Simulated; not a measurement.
# Angle-resolved view of ZrS2 on MoS2, part 4 of 4

Wanted: the spectral function of ZrS2 on MoS2 in each sheet's zone.

DFT, PBE, plane-wave PAW, default files, scalar-relativistic (the session's first sound run).

So far, ionisation potential, upper face (eV): 5.96 in steps 2, 3 and 4.

### Step 5. With LDA

This step: DFT, LDA, plane-wave PAW, default files, scalar-relativistic.

The run is repeated with LDA on the same cell, to see how much the levels hang on the functional.

The input, input.yaml:

```yaml
crystal:
  lattice:
    - [6.3036713852, 0.0, 0.0]
    - [-3.1518356926, 5.4591395567, 0.0]
    - [0.0, 0.0, 23.1467899919]
  atoms:
    - { symbol: S, position: [0.3345492429, 0.3348791034, 0.6982658861] }
    - { symbol: S, position: [0.6651208966, -0.0003298605, 0.6982658861] }
    - { symbol: S, position: [1.0003298605, 0.6654507571, 0.6982658861] }
    - { symbol: Zr, position: [0.0, 0.0, 0.6360524143] }
    - { symbol: Zr, position: [0.3333333333, 0.6666666667, 0.634329672] }
    - { symbol: Zr, position: [0.6666666667, 0.3333333333, 0.6348044649] }
    - { symbol: S, position: [0.3317987434, 1.0003585116, 0.5720699469] }
    - { symbol: S, position: [0.6685597682, 0.6682012566, 0.5720699469] }
    - { symbol: S, position: [0.9996414884, 0.3314402318, 0.5720699469] }
    - { symbol: S, position: [0.0, 0.0, 0.436467236] }
    - { symbol: S, position: [-9.34181e-05, 0.5015044673, 0.4361259187] }
    - { symbol: S, position: [0.5015978854, 9.34181e-05, 0.4361259187] }
    - { symbol: S, position: [0.4984955327, 0.4984021146, 0.4361259187] }
    - { symbol: Mo, position: [0.3331703967, 0.1657955799, 0.36857611] }
    - { symbol: Mo, position: [0.3333333333, 0.6666666667, 0.3685496731] }
    - { symbol: Mo, position: [0.8342044201, 0.1673748167, 0.36857611] }
    - { symbol: Mo, position: [0.8326251833, 0.6668296033, 0.36857611] }
    - { symbol: S, position: [0.0, 0.0, 0.3008229712] }
    - { symbol: S, position: [-5.04547e-05, 0.5006367116, 0.3008096994] }
    - { symbol: S, position: [0.5006871663, 5.04547e-05, 0.3008096994] }
    - { symbol: S, position: [0.4993632884, 0.4993128337, 0.3008096994] }
kpoints:
  mp_grid: { grid: [6, 6, 1] }
scf:
  occupations: { method: fermi_dirac, width: 0.02 }
  n_extra_bands: 23
hamiltonian:
  xc: lda
  pseudopotentials: { kind: paw }
output:
  forces: true
  write_potential: true
  volumetric_format: []
  eigenstates:
    kpoints:
      - [0.0, 0.0, 0.0]
      - [-0.0625, 0.0, 0.0]
      - [-0.125, 0.0, 0.0]
      - [-0.1875, 0.0, 0.0]
      - [-0.25, 0.0, 0.0]
      - [-0.3125, 0.0, 0.0]
      # [... 29 more points ...]
      - [0.0, -0.125, 0.0]
      - [0.0, -0.0625, 0.0]
    e_range: [-6.0, 4.0]
    unfold:
      supercell_matrix: [[2, 1, 0], [-1, 1, 0], [0, 0, 1]]
      layers: { axis: 3, edges: [0.008392, 0.504272, 0.990682] }
efield:
  axis: 3
  dipole_correction: true
```

Launch:

```console
$ dft run input.yaml --threads 4 --pin off --max-ram 14336MiB --backend cpu --events-out ev --progress --plain --runs-dir out
```

Numbers of over 12 decimals in the logs are rounded to 6 here.

The program printed:

```text
[...]
Crystal: 21 atoms, lattice volume = 796.542 Å³
Basis set: ecut = 420 eV, 15569 PW (Γ)
Bands: 111, of which v1, the nominal top of the filled ones, is band 88 counted from 1 (87 counted from 0)
Symmetry: 3 space group operations
[...]
k-points: 8 of 36 (time reversal used)
[...]
SCF iter   1: F=—  HF=-43802.717915 eV  |F-HF|=—  |Δ(HF+E_count)|=         —  Δρ=5.48e-3  dr2=4.91e-1  ethr=1.77e-3  p=-0.116 e·Å  D=-2.62e-2 V/Å  ΔV_dip=0.61 eV  dr2_dipole=8.71e-2  V_vac-E_F(+/−)=6.01/5.40 eV  ⟨swp⟩=8.1  Hψ=4037  notcnv=0  defer=12
[...]
SCF iter  11: F=-43802.646324 eV  HF=-43802.646324 eV  |F-HF|=4.16e-8  |Δ(HF+E_count)|=   6.64e-8  Δρ=1.16e-6  dr2=4.60e-8  ethr=5.68e-11  p=-0.019 e·Å  D=-4.29e-3 V/Å  ΔV_dip=0.10 eV  dr2_dipole=8.56e-9  V_vac-E_F(+/−)=5.91/5.81 eV  ⟨swp⟩=18.8  Hψ=7702  notcnv=0
SCF 1 converged in 11 iterations: F = -43802.646324 eV  dr2 = 4.60e-8
[...]
WARN: The output density's exchange-correlation potential varies sharply where the density is thin. Do not read a vacuum level from v_tot or v_xc, or from such a field of the output density. On a cell that repeats whose density bears no net charge and no dipole along the vacuum's axis use v_es (v_loc + v_h of the components); under efield.dipole_correction with no amplitude use v_es + v_field, which holds any externa [...]
SCF converged after 11 iterations
Free energy (F): -43802.646324 eV
[...]
Internal energy: -43802.646324 eV  (E = F + TS)
E sigma→0 (E₀):  -43802.646324 eV
Entropy (-TS):   -0.000000 eV (-0.000 meV/atom)
Fermi energy:    1.904999 eV
Dipole field:    D = -0.004229 V/Å  (p = -0.018616 e·Å, saw-weighted, corrected)
Work function:   Φ+ = 5.9064 eV   Φ− = 5.8085 eV
[...]
--- Forces (eV/Å), atoms counted from 1 ---
  atom   1  S     -0.00111637    -0.00509667    -0.42085235
  atom   2  S      0.00497203     0.00158153    -0.42085235
  atom   3  S     -0.00385566     0.00351514    -0.42085235
  atom   4  Zr     0.00000000    -0.00000000     0.06324340
  atom   5  Zr    -0.00000000     0.00000000     0.06408735
  atom   6  Zr    -0.00000000    -0.00000000     0.06668032
  atom   7  S      0.01079711    -0.00106663     0.34895448
  atom   8  S     -0.00632229    -0.00881725     0.34895448
  atom   9  S     -0.00447482     0.00988389     0.34895448
  atom  10  S     -0.00000000    -0.00000000    -0.46107763
  atom  11  S      0.00882803    -0.01663843    -0.44551334
  atom  12  S     -0.01882332     0.00067392    -0.44551334
  atom  13  S      0.00999529     0.01596451    -0.44551334
  atom  14  Mo    -0.00011760     0.00035317    -0.04764750
  atom  15  Mo     0.00000000    -0.00000000    -0.04527428
  atom  16  Mo    -0.00024705    -0.00027843    -0.04764750
  atom  17  Mo     0.00036465    -0.00007474    -0.04764750
  atom  18  S     -0.00000000    -0.00000000     0.50289990
  atom  19  S      0.00051633     0.00058741     0.50126887
  atom  20  S      0.00025055    -0.00074086     0.50126887
  atom  21  S     -0.00076688     0.00015345     0.50126887
  max |Σ_I F_I| component: 8.10e-4 eV/Å
--- Band table (eV; the first three rows and the last of 8) ---
  k-point 0: bands = [... 84 lower, 0.9342, 1.2367, 1.2367, 1.6220, 2.8147, 2.8147, 3.5725, 3.5820, ... 19 higher]
  k-point 1: bands = [... 84 lower, 0.9290, 1.0805, 1.0862, 1.5754, 2.9930, 3.0476, 3.2475, 3.4698, ... 19 higher]
  k-point 2: bands = [... 84 lower, 0.8743, 1.0750, 1.0794, 1.3305, 2.6086, 3.1746, 3.2831, 3.3197, ... 19 higher]
  k-point 7: bands = [... 84 lower, 0.7673, 0.7814, 0.7829, 1.5475, 2.3820, 2.3864, 2.3897, 3.3265, ... 19 higher]
```

Run time: 5.1 min. Hardware: 4 threads of Arm Neoverse N1, shared host; peak memory 3.4 GiB.

Numbers from this step:

| Quantity | Value |
| --- | --- |
| free energy | -43802.6463 eV |
| Fermi energy | 1.905 eV |
| gap on the k-mesh | 0.5782 eV |
| ionisation potential, upper face | 6.190 eV |
| upper vacuum level less the lowest empty level (Kohn–Sham affinity) | 5.612 eV |
| ionisation potential, lower face | 6.091 eV |

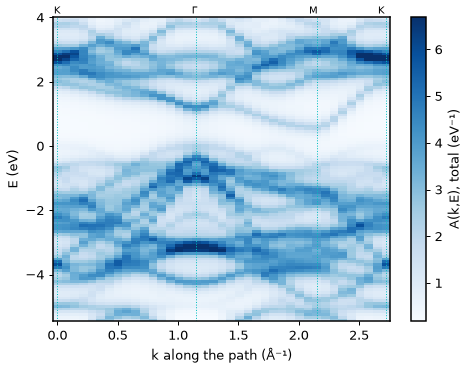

A(k,E), total over k along the path and E. Zero: valence-band maximum.

Peaks of A(k,E) at the labelled points: for each region the eleven nearest the zero at most, each over 6 % of that point's highest, and the highest may be left out; weight and spread sum the levels within three half widths or 0.3 eV, so near peaks share levels. Peaks of the spectral function, the first 40 of 82 rows:

| point | weight on | E (eV) | A (1/eV) | weight near the peak | rms spread of levels (eV) |
| --- | --- | --- | --- | --- | --- |
| K | total | -3.7 | 5.834 | 2.97 | 0.064 |
| K | total | -2.52 | 4.254 | 3.386 | 0.18 |
| K | total | -2.24 | 4.781 | 4.329 | 0.26 |
| K | total | -1.8 | 4.142 | 4.291 | 0.278 |
| K | total | -1.54 | 3.131 | 2.295 | 0.167 |
| K | total | -0.7 | 2.864 | 1.584 | 0.135 |
| K | total | -0.02 | 0.635 | 0.185 | 0.115 |
| K | total | 1.98 | 2.991 | 2.23 | 0.163 |
| K | total | 2.3 | 3.983 | 4.105 | 0.285 |
| K | total | 2.74 | 7.186 | 4.623 | 0.138 |
| K | total | 3.78 | 2.408 | 1.001 | 0.005 |
| K | top | -3.7 | 5.385 | 2.905 | 0.064 |
| K | top | -2.24 | 3.597 | 2.693 | 0.202 |
| K | top | 1.96 | 2.296 | 0.996 | 0.008 |
| K | top | 2.66 | 3.731 | 1.971 | 0.074 |
| K | bottom | -4.22 | 2.188 | 0.955 | 0.016 |
| K | bottom | -3.22 | 0.863 | 0.295 | 0.096 |
| K | bottom | -2.62 | 2.404 | 1.294 | 0.146 |
| K | bottom | -2.18 | 1.225 | 1.364 | 0.283 |
| K | bottom | -1.78 | 2.471 | 2.033 | 0.225 |
| K | bottom | -1.52 | 2.611 | 1.825 | 0.169 |
| K | bottom | -0.7 | 2.691 | 1.547 | 0.135 |
| K | bottom | -0.02 | 0.563 | 0.182 | 0.11 |
| K | bottom | 2.28 | 3.049 | 1.475 | 0.134 |
| K | bottom | 2.8 | 4.228 | 2.652 | 0.129 |
| K | bottom | 3.78 | 2.127 | 0.915 | 0.005 |
| Γ | total | -4.26 | 4.092 | 1.908 | 0.034 |
| Γ | total | -3.2 | 7.16 | 4.47 | 0.102 |
| Γ | total | -2.14 | 2.462 | 1.379 | 0.202 |
| Γ | total | -1.8 | 1.682 | 1.417 | 0.223 |
| Γ | total | -0.94 | 6.38 | 3.868 | 0.141 |
| Γ | total | -0.4 | 5.193 | 3.406 | 0.225 |
| Γ | total | -0.04 | 2.37 | 2.631 | 0.168 |
| Γ | total | 1.18 | 4.454 | 1.996 | 0 |
| Γ | total | 2.16 | 3.056 | 1.54 | 0.076 |
| Γ | total | 2.8 | 3.261 | 1.754 | 0.111 |
| Γ | total | 3.78 | 2.271 | 0.998 | 0.005 |
| Γ | top | -4.28 | 2.048 | 0.932 | 0.009 |
| Γ | top | -3.02 | 4.288 | 1.996 | 0.011 |
| Γ | top | -2.14 | 0.847 | 0.318 | 0.061 |

The planar mean, electrostatic potential oscillates, so the rows of the table below give means over windows of 2 Å about each position, cut where the curve ends. Its maxima inside the range that stand out by 2 % of the span (Å: eV): 7.7: -6.08, 9.4: -6.12, 11.7: 5.54. Its minima: 7.1: -7.99, 8.5: -18.7, 10.0: -8.00, 14.8: -13.6.

From the valence-band maximum. Table of planar mean, electrostatic potential by z; means over each step:

| z (Å) | planar mean, electrostatic potential (eV) |
| --- | --- |
| 0 | 6.12 |
| 2 | 6.09 |
| 4 | 6.07 |
| 6 | 1.01 |
| 8 | -11.8 |
| 10 | -5.88 |
| 12 | 3.21 |
| 14 | -8.40 |
| 16 | -4.64 |
| 18 | 5.72 |
| 20 | 6.19 |
| 22 | 6.18 |

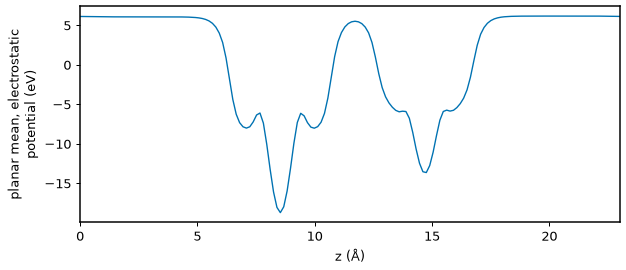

Planar mean, electrostatic potential, plotted against z.

Levels are drawn here with a half width of 0.15 eV, so heights of A(k,E) don't compare between steps with other widths.

Side by side:

| quantity | this run | base run | difference |
| --- | --- | --- | --- |
| ionisation potential, upper face (eV) | 6.1901 | 5.9584 | 0.232 |
| upper vacuum level less the lowest empty level (Kohn–Sham affinity) (eV) | 5.6119 | 5.3373 | 0.275 |
| gap on the k-mesh (eV) | 0.57820 | 0.62108 | -0.0429 |

One result that differs is the gap on the k-mesh, 0.578 eV against 0.621 eV.

### Step 6. Summary of results

```json
{
  "least gap of the main run, on its meshes and path": "0.62 eV",
  "ionisation potential, upper and lower face": "5.96 and 5.86 eV",
  "strongest listed peak within 13 eV of the zero, at 1486.7 eV": "12.0 eV binding, mostly S 3s",
  "strongest listed peak within 13 eV of the zero, at 21.2 eV": "2.8 eV binding, led by Zr 4d",
  "Mo 4d centre of the filled part": "-3.50 eV (5.2 states an atom)"
}
```

**Reading.** ZrS2 on MoS2 has a gap of 0.62 eV. At 21.2 eV the valence spectrum has its highest listed peaks within 10.5 eV at 0.8 eV (Mo 4d), 1.8 eV (mixed, S 3p leading), 2.8 eV (mixed, Zr 4d leading) and 5.2 eV (Mo 4d). At 1486.7 eV the valence spectrum has its highest listed peaks within 13 eV at 0.8 eV (Mo 4d), 1.7 eV (S 3p), 2.8 eV (mixed, S 3p leading), 5.2 eV (Mo 4d) and 12.0 eV (S 3s), and the deeper Zr 4p line at 27.3 eV is higher still (without the spin–orbit splitting that a measurement shows). The shell named is the one with most of the intensity, cross sections included, not always the one with most states there. In the main run, from 1486.7 eV towards hard X-rays the S 3s share grows by 11 points, as its cross section falls more slowly with photon energy than those of the shells it gains on. With unfolded onto the lower sheet's zone, the ionisation potential stays within 0.02 eV. With LDA, the ionisation potential moves from 5.96 to 6.19 eV. Semilocal Kohn–Sham gaps are too small. Each sheet is strained by 0.26 % to share the cell, which shifts its band edges from those of the free sheet. Unfolded onto one sheet's zone, the other sheet's bands appear as copies of varying weight, since they don't share its period.

[Logs are printed without paths, hosts, clocks, repeated set-up lines and the standing remarks that a program may print on its own settings, such as how far it seeks lower states.]

[Hosts, paths, dates, database ids (printed as entryN), source tags and the programs' standing remarks are cut or masked in the printed files.]

[Maps of the electrostatic potential energy from the program leave out the sawtooth potential of an applied field or a dipole correction, so their vacuum need not be flat; work functions include it.]
